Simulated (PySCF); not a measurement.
# One shape, several levels: doublet CH6B2O+

Aim: a comparison of 6 runs (U-revPBE/def2-SVP, U-wB97X/def2-SVP, UM06-L/def2-SVP, UPBE/def2-SVP, UPBE0/def2-SVP, USVWN5/def2-SVP) of doublet CH6B2O+. The job is set up through a Python script.

Program for the calculation: PySCF 2.14.0.

1 further run of the same task is left out (set aside as unsound or not needed).

**1. The structure to begin with**

The species is CH6B2O+ (10 atoms), meant as a doublet with charge +1. SMILES of the parent species: `BB(C)O`. The coordinates come from a PBE0-D4/def2-TZVP relaxation. This is one conformer, not always the lowest. That shape belongs to the parent species and isn't relaxed for this state.

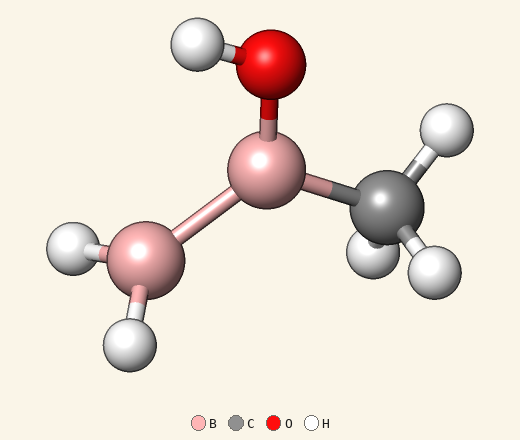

The structure, seen from a chosen angle (boron pink, carbon grey, oxygen red, hydrogen white).

**2. A single-point energy at U-revPBE/def2-SVP (run 1)**

job.py

```python
from pyscf import gto, dft

molecule = gto.M(
    atom=[
    ('B', (-1.157400, 0.826800, -0.622100)),
    ('B', (0.289400, 0.045900, -0.271000)),
    ('C', (0.377300, -0.834700, 1.032200)),
    ('O', (1.432600, 0.117800, -1.017900)),
    ('H', (-2.010400, 0.312100, -1.292200)),
    ('H', (-1.440400, 1.898900, -0.162200)),
    ('H', (-0.546500, -1.371000, 1.265900)),
    ('H', (1.200400, -1.552500, 0.975700)),
    ('H', (0.572700, -0.174500, 1.886700)),
    ('H', (1.365300, 0.679800, -1.792300)),
],
    spin=1,
    verbose=3,
    charge=1,
    basis='def2-svp',
    max_memory=1860,
)

mf = dft.UKS(molecule)
mf.xc = 'revpbe'
mf.grids.level = 5
mf.conv_tol = 1e-10
mf.kernel()
if not mf.converged:
    mf = mf.newton().run(mf.mo_coeff, mf.mo_occ)

etot = mf.e_tot
print('E(%s) = %.9f' % ('REVPBE', etot))
```

Command:

```sh
$ OMP_NUM_THREADS=1 python job.py
```

Output:

```text
converged SCF energy = -166.120971144114  <S^2> = 0.75194247  2S+1 = 2.0019415
E(REVPBE) = -166.120971144
```

It took 38 s on 1 thread of Arm Neoverse V1, shared host; peak memory 0.45 GiB.

**3. A single-point energy at U-wB97X/def2-SVP (run 2)**

job.py

```python
from pyscf import gto, dft

molecule = gto.M(
    atom='''
B   -1.157400   0.826800  -0.622100
B    0.289400   0.045900  -0.271000
C    0.377300  -0.834700   1.032200
O    1.432600   0.117800  -1.017900
H   -2.010400   0.312100  -1.292200
H   -1.440400   1.898900  -0.162200
H   -0.546500  -1.371000   1.265900
H    1.200400  -1.552500   0.975700
H    0.572700  -0.174500   1.886700
H    1.365300   0.679800  -1.792300
''',
    spin=1,
    verbose=4,
    charge=1,
    basis='def2-svp',
    max_memory=1860,
)

mf = dft.UKS(molecule)
mf.xc = 'wb97x'
mf.grids.level = 5
mf.conv_tol = 1e-10
mf.kernel()
if not mf.converged:
    mf = mf.newton().run(mf.mo_coeff, mf.mo_occ)

e_final = mf.e_tot
print('Final energy', e_final)
```

Command:

```sh
$ OMP_NUM_THREADS=1 python job.py
```

Output:

```text
PySCF version 2.14.0

[... 58 lines left out ...]
WARN: HOMO -0.291995643544552 >= LUMO -0.291995643544551
[... 58 lines left out ...]
converged SCF energy = -166.115272635821  <S^2> = 0.75553064  2S+1 = 2.005523
Final energy -166.1152726358215
```

It took 51 s on 1 thread of Arm Neoverse V1, shared host; peak memory 0.44 GiB.

Runs 3 to 5 aren't shown in full; the table further down has their settings and results.

**4. A single-point energy at USVWN5/def2-SVP (run 6)**

job.py

```python
from pyscf import gto, dft

mol = gto.M(
    atom='''
B       -1.157400       0.826800      -0.622100
B        0.289400       0.045900      -0.271000
C        0.377300      -0.834700       1.032200
O        1.432600       0.117800      -1.017900
H       -2.010400       0.312100      -1.292200
H       -1.440400       1.898900      -0.162200
H       -0.546500      -1.371000       1.265900
H        1.200400      -1.552500       0.975700
H        0.572700      -0.174500       1.886700
H        1.365300       0.679800      -1.792300
''',
    max_memory=1860,
    verbose=3,
    charge=1,
    basis='def2-svp',
    spin=1,
)

mf = dft.UKS(mol)
mf.xc = 'svwn'
mf.conv_tol = 1e-10
mf.grids.level = 5
mf.kernel()
if not mf.converged:
    mf = mf.newton().run(mf.mo_coeff, mf.mo_occ)

e_final = mf.e_tot
print('Final energy', e_final)
```

Command:

```sh
$ OMP_NUM_THREADS=1 python job.py
```

Output:

```text
converged SCF energy = -164.651805279219  <S^2> = 0.75101578  2S+1 = 2.0010155
Final energy -164.65180527921865
```

Run time: 27 s. Hardware: 1 thread of Arm Neoverse V1, shared host; peak memory 0.29 GiB.

**5. The series**

```csv
run,level,energy (Eh),HOMO energy (eV),LUMO energy (eV),⟨S²⟩,wall time
1,U-revPBE/def2-SVP,-166.120971,-13.93,-12.89,0.752,38 s
2,U-wB97X/def2-SVP,-166.115273,-18.03,-10.10,0.756,51 s
3,UM06-L/def2-SVP,-166.151282,-14.30,-12.98,0.753,99 s
4,UPBE/def2-SVP,-165.939934,-13.95,-12.95,0.752,39 s
5,UPBE0/def2-SVP,-165.957007,-15.56,-12.19,0.755,39 s
6,USVWN5/def2-SVP,-164.651805,-13.94,-13.14,0.751,27 s
```

**6. Results**

```
                                 quantity          value
                      run 6: total energy  -164.65181 Eh
run 6: HOMO energy (highest over α and β)      -13.94 eV
 run 6: LUMO energy (lowest over α and β)      -13.14 eV
                              run 6: ⟨S²⟩          0.751
```

In words: Totals of different functionals can't be ranked against each other. All runs together took 4.9 min, the longest 99 s.
